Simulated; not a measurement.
## Run report: AcC, geometry relaxation (part 2 of 3)

AcC (slab, 8 atoms in the cell); DFT PBE, scalar-relativistic, plane waves, PAW, no spin polarisation; cutoff 600 eV, 9×9×1 k-mesh, Gaussian smearing of 0.1 eV. It belongs to a series of runs on one base structure; here: (1 0 0) slab, atoms relaxed.

Geometry of the input (Å; fractional positions):
```
3.9875  0.0000  0.0000
0.0000  3.9875  0.0000
0.0000  0.0000  23.4587
Ac 0.0000  0.0000  0.3197
C  0.5000  0.5000  0.3197
Ac 0.5000  0.5000  0.4399
C  0.0000  0.0000  0.4399
Ac 0.0000  0.0000  0.5601
C  0.5000  0.5000  0.5601
Ac 0.5000  0.5000  0.6803
C  0.0000  0.0000  0.6803
```

**What the program printed, continued**
```
SCF iter   1: F=—  HF=-65137.221158 eV  |F-HF|=—  |Δ(HF+E_count)|=         —  Δρ=1.75e-2  dr2=7.22e0  ethr=3.10e-3  p=0.000 e·Å  D=3.29e-8 V/Å  ΔV_dip=-0.00 eV  dr2_dipole=9.48e-10  V_vac-E_F(+/−)=2.72/2.72 eV  ⟨swp⟩=6.5  Hψ=2668  notcnv=0  defer=10
efield: sawtooth ramp at fractional position 0.9800 (handed on by an earlier solve), width 0.0400; the density the first Hamiltonian is built on has a dipole p = 0.000 e·Å; the dipole correction subtracts the counter field D = 3.29e-8 V/Å, which shifts the + side's vacuum level by -0.00 eV against the − side's; the planar-averaged density in the ramp window peaks in size at 4.5e-6 e/Å³
preconditioner: auto → LDOS  [metal: Δε(μ)=0.026 eV  Ē_g=10.162 eV  σ=0.100 eV  W_gap=0.15  n_scr=60 (ndim 8)  ℏωp=13.9 eV  f_vac=0.473  D(μ)=9.87/eV (n_scr^D=60)  β→1.0]
SCF iter   2: F=—  HF=-65136.703723 eV  |F-HF|=—  |Δ(HF+E_count)|=   5.17e-1  Δρ=7.44e-3  dr2=3.49e-1  ethr=3.10e-3  p=0.000 e·Å  D=1.19e-6 V/Å  ΔV_dip=-0.00 eV  dr2_dipole=2.03e-8  V_vac-E_F(+/−)=2.86/2.86 eV  ⟨swp⟩=3.0  Hψ=1408  notcnv=0  defer=32
SCF iter   3: F=—  HF=-65136.695893 eV  |F-HF|=—  |Δ(HF+E_count)|=   7.83e-3  Δρ=1.89e-3  dr2=3.30e-2  ethr=3.49e-4  p=0.000 e·Å  D=2.27e-6 V/Å  ΔV_dip=-0.00 eV  dr2_dipole=1.15e-9  V_vac-E_F(+/−)=2.90/2.90 eV  ⟨swp⟩=2.0  Hψ=1215  notcnv=0  defer=32
SCF iter   4: F=—  HF=-65136.692991 eV  |F-HF|=—  |Δ(HF+E_count)|=   2.90e-3  Δρ=7.53e-4  dr2=2.18e-3  ethr=3.30e-5  p=0.000 e·Å  D=1.53e-6 V/Å  ΔV_dip=-0.00 eV  dr2_dipole=5.21e-10  V_vac-E_F(+/−)=2.91/2.91 eV  ⟨swp⟩=2.0  Hψ=1423  notcnv=0  defer=32
SCF iter   5: F=—  HF=-65136.692488 eV  |F-HF|=—  |Δ(HF+E_count)|=   5.03e-4  Δρ=1.91e-4  dr2=3.95e-4  ethr=2.18e-6  p=0.000 e·Å  D=9.71e-7 V/Å  ΔV_dip=-0.00 eV  dr2_dipole=2.32e-10  V_vac-E_F(+/−)=2.91/2.91 eV  ⟨swp⟩=2.0  Hψ=1448  notcnv=0  defer=32
SCF iter   6: F=—  HF=-65136.692462 eV  |F-HF|=—  |Δ(HF+E_count)|=   2.52e-5  Δρ=7.07e-5  dr2=4.63e-5  ethr=3.95e-7  p=0.000 e·Å  D=3.19e-7 V/Å  ΔV_dip=-0.00 eV  dr2_dipole=1.56e-11  V_vac-E_F(+/−)=2.92/2.92 eV  ⟨swp⟩=2.0  Hψ=1008  notcnv=0  defer=32
SCF iter   7: F=—  HF=-65136.692868 eV  |F-HF|=—  |Δ(HF+E_count)|=   4.06e-4  Δρ=3.28e-5  dr2=6.09e-6  ethr=4.63e-8  p=0.000 e·Å  D=7.74e-8 V/Å  ΔV_dip=-0.00 eV  dr2_dipole=4.95e-13  V_vac-E_F(+/−)=2.92/2.92 eV  ⟨swp⟩=2.0  Hψ=1656  notcnv=0  defer=32
SCF iter   8: F=—  HF=-65136.692867 eV  |F-HF|=—  |Δ(HF+E_count)|=   9.60e-7  Δρ=9.91e-6  dr2=7.61e-7  ethr=6.09e-9  p=0.000 e·Å  D=3.79e-8 V/Å  ΔV_dip=-0.00 eV  dr2_dipole=1.30e-13  V_vac-E_F(+/−)=2.92/2.92 eV  ⟨swp⟩=2.0  Hψ=1530  notcnv=0  defer=32
SCF iter   9: F=-65136.692867 eV  HF=-65136.692867 eV  |F-HF|=4.75e-8  |Δ(HF+E_count)|=   6.32e-8  Δρ=2.29e-6  dr2=5.91e-8  ethr=1.00e-10  p=0.000 e·Å  D=3.88e-9 V/Å  ΔV_dip=-0.00 eV  dr2_dipole=9.73e-16  V_vac-E_F(+/−)=2.92/2.92 eV  ⟨swp⟩=22.8  Hψ=7979  notcnv=0
SCF 4 converged in 9 iterations: F = -65136.692867 eV  dr2 = 5.91e-8
relax step   4: F+E_penalty+E_count = -65136.69286710 eV  Δ(F+E_penalty+E_count) = -1.038e-1 eV  max|allowed force component| = 7.692e-2 eV/Å  Δτ_max = 0.0948 Å  (9 SCF iters, accepted)
SCF iter   1: F=—  HF=-65136.697600 eV  |F-HF|=—  |Δ(HF+E_count)|=         —  Δρ=2.46e-3  dr2=1.73e-1  ethr=2.07e-3  p=0.000 e·Å  D=3.88e-9 V/Å  ΔV_dip=-0.00 eV  dr2_dipole=1.40e-10  V_vac-E_F(+/−)=2.92/2.92 eV  ⟨swp⟩=4.5  Hψ=1561  notcnv=0  defer=27
efield: sawtooth ramp at fractional position 0.9800 (handed on by an earlier solve), width 0.0400; the density the first Hamiltonian is built on has a dipole p = 0.000 e·Å; the dipole correction subtracts the counter field D = 3.88e-9 V/Å, which shifts the + side's vacuum level by -0.00 eV against the − side's; the planar-averaged density in the ramp window peaks in size at 4.8e-6 e/Å³
preconditioner: auto → LDOS  [metal: Δε(μ)=0.044 eV  Ē_g=10.246 eV  σ=0.100 eV  W_gap=0.24  n_scr=60 (ndim 8)  ℏωp=13.9 eV  f_vac=0.476  D(μ)=11.79/eV (n_scr^D=96)  β→1.0]
SCF iter   2: F=—  HF=-65136.694766 eV  |F-HF|=—  |Δ(HF+E_count)|=   2.83e-3  Δρ=9.10e-4  dr2=1.93e-3  ethr=1.73e-4  p=0.000 e·Å  D=9.19e-7 V/Å  ΔV_dip=-0.00 eV  dr2_dipole=2.07e-10  V_vac-E_F(+/−)=2.91/2.91 eV  ⟨swp⟩=1.5  Hψ=1051  notcnv=0  defer=32
SCF iter   3: F=—  HF=-65136.695694 eV  |F-HF|=—  |Δ(HF+E_count)|=   9.28e-4  Δρ=3.43e-4  dr2=1.80e-3  ethr=1.93e-6  p=0.000 e·Å  D=1.16e-6 V/Å  ΔV_dip=-0.00 eV  dr2_dipole=1.84e-10  V_vac-E_F(+/−)=2.92/2.92 eV  ⟨swp⟩=3.8  Hψ=1683  notcnv=0  defer=32
SCF iter   4: F=—  HF=-65136.695604 eV  |F-HF|=—  |Δ(HF+E_count)|=   9.08e-5  Δρ=6.30e-5  dr2=1.52e-5  ethr=1.80e-6  p=0.000 e·Å  D=5.27e-7 V/Å  ΔV_dip=-0.00 eV  dr2_dipole=4.65e-11  V_vac-E_F(+/−)=2.92/2.92 eV  ⟨swp⟩=1.5  Hψ=905  notcnv=0  defer=32
SCF iter   5: F=—  HF=-65136.696009 eV  |F-HF|=—  |Δ(HF+E_count)|=   4.05e-4  Δρ=2.60e-5  dr2=2.98e-6  ethr=1.52e-8  p=0.000 e·Å  D=2.57e-7 V/Å  ΔV_dip=-0.00 eV  dr2_dipole=3.80e-12  V_vac-E_F(+/−)=2.92/2.92 eV  ⟨swp⟩=2.1  Hψ=1652  notcnv=0  defer=32
SCF iter   6: F=—  HF=-65136.696009 eV  |F-HF|=—  |Δ(HF+E_count)|=   3.23e-8  Δρ=6.84e-6  dr2=3.76e-7  ethr=2.98e-9  p=0.000 e·Å  D=8.78e-8 V/Å  ΔV_dip=-0.00 eV  dr2_dipole=5.21e-13  V_vac-E_F(+/−)=2.92/2.92 eV  ⟨swp⟩=2.0  Hψ=1607  notcnv=0  defer=32
SCF iter   7: F=-65136.696009 eV  HF=-65136.696009 eV  |F-HF|=2.93e-8  |Δ(HF+E_count)|=   9.24e-9  Δρ=2.46e-6  dr2=4.52e-8  ethr=1.00e-10  p=0.000 e·Å  D=2.66e-8 V/Å  ΔV_dip=-0.00 eV  dr2_dipole=2.60e-16  V_vac-E_F(+/−)=2.92/2.92 eV  ⟨swp⟩=20.2  Hψ=7330  notcnv=0
SCF 5 converged in 7 iterations: F = -65136.696009 eV  dr2 = 4.52e-8
relax step   5: F+E_penalty+E_count = -65136.69600854 eV  Δ(F+E_penalty+E_count) = -3.141e-3 eV  max|allowed force component| = 4.358e-2 eV/Å  Δτ_max = 0.0264 Å  (7 SCF iters, accepted)
SCF iter   1: F=—  HF=-65136.698247 eV  |F-HF|=—  |Δ(HF+E_count)|=         —  Δρ=2.29e-3  dr2=1.61e-1  ethr=9.68e-4  p=0.000 e·Å  D=2.66e-8 V/Å  ΔV_dip=-0.00 eV  dr2_dipole=1.04e-11  V_vac-E_F(+/−)=2.93/2.93 eV  ⟨swp⟩=4.5  Hψ=1489  notcnv=0  defer=31
efield: sawtooth ramp at fractional position 0.9800 (handed on by an earlier solve), width 0.0400; the density the first Hamiltonian is built on has a dipole p = 0.000 e·Å; the dipole correction subtracts the counter field D = 2.66e-8 V/Å, which shifts the + side's vacuum level by -0.00 eV against the − side's; the planar-averaged density in the ramp window peaks in size at 4.5e-6 e/Å³
preconditioner: auto → LDOS  [metal: Δε(μ)=0.032 eV  Ē_g=10.245 eV  σ=0.100 eV  W_gap=0.18  n_scr=60 (ndim 8)  ℏωp=13.9 eV  f_vac=0.477  D(μ)=11.88/eV (n_scr^D=96)  β→1.0]
SCF iter   2: F=—  HF=-65136.695441 eV  |F-HF|=—  |Δ(HF+E_count)|=   2.81e-3  Δρ=7.36e-4  dr2=1.22e-3  ethr=1.61e-4  p=0.000 e·Å  D=1.86e-8 V/Å  ΔV_dip=-0.00 eV  dr2_dipole=5.98e-13  V_vac-E_F(+/−)=2.93/2.93 eV  ⟨swp⟩=1.0  Hψ=1035  notcnv=0  defer=31
SCF iter   3: F=—  HF=-65136.696066 eV  |F-HF|=—  |Δ(HF+E_count)|=   6.25e-4  Δρ=2.71e-4  dr2=1.26e-3  ethr=1.22e-6  p=0.000 e·Å  D=5.83e-8 V/Å  ΔV_dip=-0.00 eV  dr2_dipole=4.92e-11  V_vac-E_F(+/−)=2.93/2.93 eV  ⟨swp⟩=3.0  Hψ=1198  notcnv=0  defer=31
SCF iter   4: F=—  HF=-65136.696043 eV  |F-HF|=—  |Δ(HF+E_count)|=   2.33e-5  Δρ=4.48e-5  dr2=7.89e-6  ethr=1.22e-6  p=0.000 e·Å  D=9.18e-9 V/Å  ΔV_dip=-0.00 eV  dr2_dipole=2.06e-12  V_vac-E_F(+/−)=2.94/2.94 eV  ⟨swp⟩=1.0  Hψ=869  notcnv=0  defer=31
SCF iter   5: F=—  HF=-65136.696466 eV  |F-HF|=—  |Δ(HF+E_count)|=   4.23e-4  Δρ=2.67e-5  dr2=2.65e-6  ethr=7.89e-9  p=-0.000 e·Å  D=-1.49e-8 V/Å  ΔV_dip=0.00 eV  dr2_dipole=1.09e-12  V_vac-E_F(+/−)=2.94/2.94 eV  ⟨swp⟩=2.2  Hψ=1638  notcnv=0  defer=31
SCF iter   6: F=—  HF=-65136.696465 eV  |F-HF|=—  |Δ(HF+E_count)|=   5.21e-7  Δρ=4.78e-6  dr2=2.15e-7  ethr=2.65e-9  p=-0.000 e·Å  D=-1.58e-8 V/Å  ΔV_dip=0.00 eV  dr2_dipole=1.73e-13  V_vac-E_F(+/−)=2.94/2.94 eV  ⟨swp⟩=2.0  Hψ=1596  notcnv=0  defer=31
SCF iter   7: F=-65136.696465 eV  HF=-65136.696465 eV  |F-HF|=1.62e-8  |Δ(HF+E_count)|=  5.02e-10  Δρ=1.62e-6  dr2=2.54e-8  ethr=1.00e-10  p=-0.000 e·Å  D=-5.88e-9 V/Å  ΔV_dip=0.00 eV  dr2_dipole=8.39e-14  V_vac-E_F(+/−)=2.94/2.94 eV  ⟨swp⟩=20.2  Hψ=7460  notcnv=0
SCF 6 converged in 7 iterations: F = -65136.696465 eV  dr2 = 2.54e-8
relax step   6: F+E_penalty+E_count = -65136.69646521 eV  Δ(F+E_penalty+E_count) = -4.567e-4 eV  max|allowed force component| = 2.484e-2 eV/Å  Δτ_max = 0.0202 Å  (7 SCF iters, accepted)
SCF iter   1: F=—  HF=-65136.696461 eV  |F-HF|=—  |Δ(HF+E_count)|=         —  Δρ=3.06e-4  dr2=1.85e-3  ethr=1.10e-4  p=-0.000 e·Å  D=-5.88e-9 V/Å  ΔV_dip=0.00 eV  dr2_dipole=4.24e-13  V_vac-E_F(+/−)=2.94/2.94 eV  ⟨swp⟩=2.0  Hψ=1211  notcnv=0  defer=15
efield: sawtooth ramp at fractional position 0.9800 (handed on by an earlier solve), width 0.0400; the density the first Hamiltonian is built on has a dipole p = -0.000 e·Å; the dipole correction subtracts the counter field D = -5.88e-9 V/Å, which shifts the + side's vacuum level by +0.00 eV against the − side's; the planar-averaged density in the ramp window peaks in size at 4.3e-6 e/Å³
preconditioner: auto → LDOS  [metal: Δε(μ)=0.049 eV  Ē_g=10.238 eV  σ=0.100 eV  W_gap=0.27  n_scr=60 (ndim 8)  ℏωp=13.9 eV  f_vac=0.477  D(μ)=11.94/eV (n_scr^D=96)  β→1.0]
SCF iter   2: F=—  HF=-65136.696233 eV  |F-HF|=—  |Δ(HF+E_count)|=   2.28e-4  Δρ=1.59e-4  dr2=8.78e-5  ethr=1.85e-6  p=-0.000 e·Å  D=-6.13e-7 V/Å  ΔV_dip=0.00 eV  dr2_dipole=1.08e-11  V_vac-E_F(+/−)=2.93/2.93 eV  ⟨swp⟩=2.0  Hψ=1222  notcnv=0  defer=16
SCF iter   3: F=—  HF=-65136.696668 eV  |F-HF|=—  |Δ(HF+E_count)|=   4.35e-4  Δρ=6.28e-5  dr2=3.16e-5  ethr=8.78e-8  p=-0.000 e·Å  D=-2.43e-7 V/Å  ΔV_dip=0.00 eV  dr2_dipole=1.69e-11  V_vac-E_F(+/−)=2.93/2.93 eV  ⟨swp⟩=2.3  Hψ=1264  notcnv=0  defer=16
SCF iter   4: F=—  HF=-65136.696662 eV  |F-HF|=—  |Δ(HF+E_count)|=   5.78e-6  Δρ=1.55e-5  dr2=1.12e-6  ethr=3.16e-8  p=-0.000 e·Å  D=-8.02e-8 V/Å  ΔV_dip=0.00 eV  dr2_dipole=2.53e-13  V_vac-E_F(+/−)=2.93/2.93 eV  ⟨swp⟩=2.3  Hψ=1259  notcnv=0  defer=16
SCF iter   5: F=—  HF=-65136.696662 eV  |F-HF|=—  |Δ(HF+E_count)|=   6.29e-9  Δρ=7.86e-6  dr2=2.87e-7  ethr=1.00e-10  p=-0.000 e·Å  D=-2.93e-8 V/Å  ΔV_dip=0.00 eV  dr2_dipole=2.12e-13  V_vac-E_F(+/−)=2.93/2.93 eV  ⟨swp⟩=19.5  Hψ=8338  notcnv=0
SCF iter   6: F=-65136.696662 eV  HF=-65136.696662 eV  |F-HF|=1.04e-8  |Δ(HF+E_count)|=   4.11e-8  Δρ=1.82e-6  dr2=1.81e-8  ethr=1.00e-10  p=-0.000 e·Å  D=-5.92e-10 V/Å  ΔV_dip=0.00 eV  dr2_dipole=2.62e-14  V_vac-E_F(+/−)=2.93/2.93 eV  ⟨swp⟩=12.9  Hψ=7090  notcnv=0
SCF 7 converged in 6 iterations: F = -65136.696662 eV  dr2 = 1.81e-8
relax step   7: F+E_penalty+E_count = -65136.69666240 eV  Δ(F+E_penalty+E_count) = -1.972e-4 eV  max|allowed force component| = 4.785e-3 eV/Å  Δτ_max = 0.0069 Å  (6 SCF iters, accepted)
```

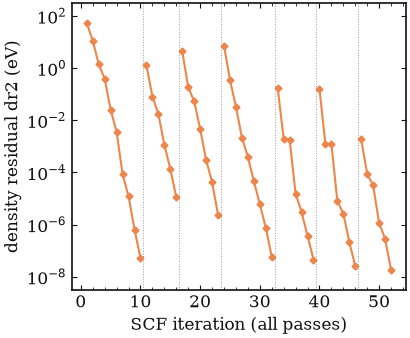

Figure 1. Convergence of the self-consistent field: density residual dr2 against the SCF iteration. The dotted lines part the SCF passes of the relaxation: geometry steps, rejected trials and re-solves on a re-selected basis. The 7 passes take 6 to 10 iterations each, 52 in all.

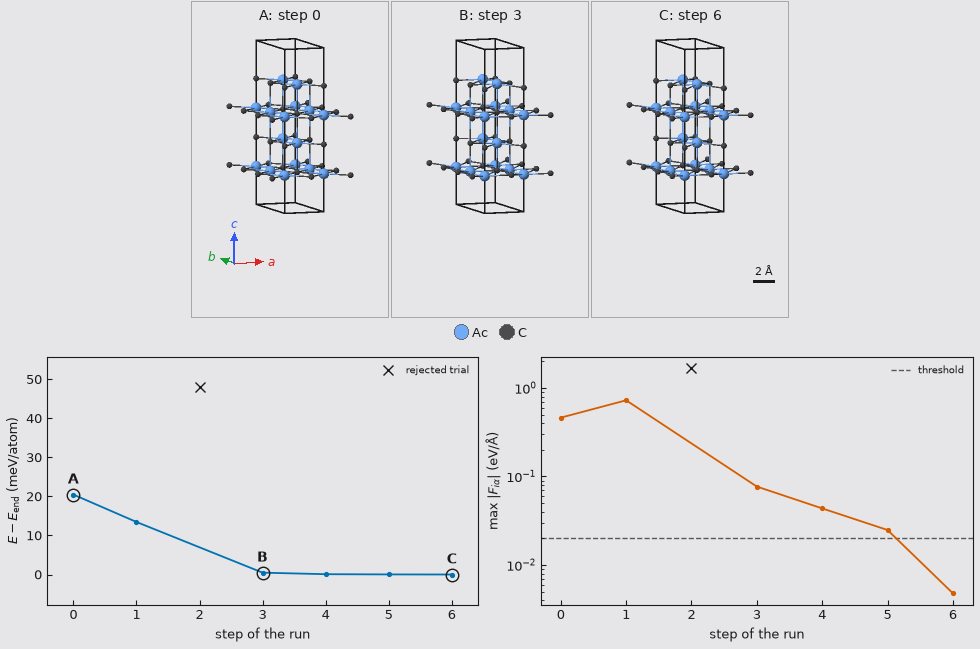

Figure 2. Frames of the relaxation (ball-and-stick view of the 1 × 2 repeat of the cell, with the vacuum cut short, with bonded neighbours outside it, seen slightly off an axis) above the curves, on which the letters mark them (the first geometry is step 0 here and step 1 in the log).

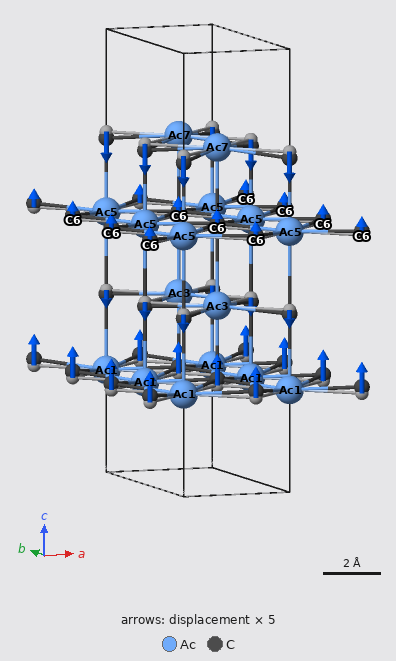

Figure 3. Start (faint) and end (solid) with the displacements as blue arrows, magnified 5 times (ball-and-stick view of the 1 × 2 repeat of the cell, with the vacuum cut short, with bonded neighbours outside it, seen slightly off an axis). The largest moves, 0.23 Å, are those of C2 and C8. By element the largest moves are C 0.23 Å, Ac 0.02 Å. The cell doesn't change. Distances before and after: Ac5–C8 2.820 → 2.617 Å, Ac1–C4 2.820 → 2.703 Å, Ac3–C6 2.820 → 2.931 Å, Ac1–C2 2.820 → 2.830 Å. Among the angles that change: C2–Ac1–C2 180.0° → 170.1°, Ac1–C2–Ac1 180.0° → 170.1°, Ac3–C4–Ac3 180.0° → 173.6°. The energy falls by 20.5 meV per atom in 6 geometry steps. The largest force component goes from 0.46 to 0.0048 eV/Å. The line search rejected the trial step at point 2 (counted from 0) and went back. (Atoms are counted from 1 in the order of the input.)

Run time: the PBE relaxation behind this (8 atoms in its input) took 4.1 min of wall time on 2 threads of Arm Neoverse V2, with a peak memory of 1.5 GiB. Launch command: `dft run input.yaml --threads 2 --pin off --max-ram 4096MiB --backend cpu --events-out ev --progress --plain --runs-dir out`. The host was shared, so the time is rough. The program was a development build.
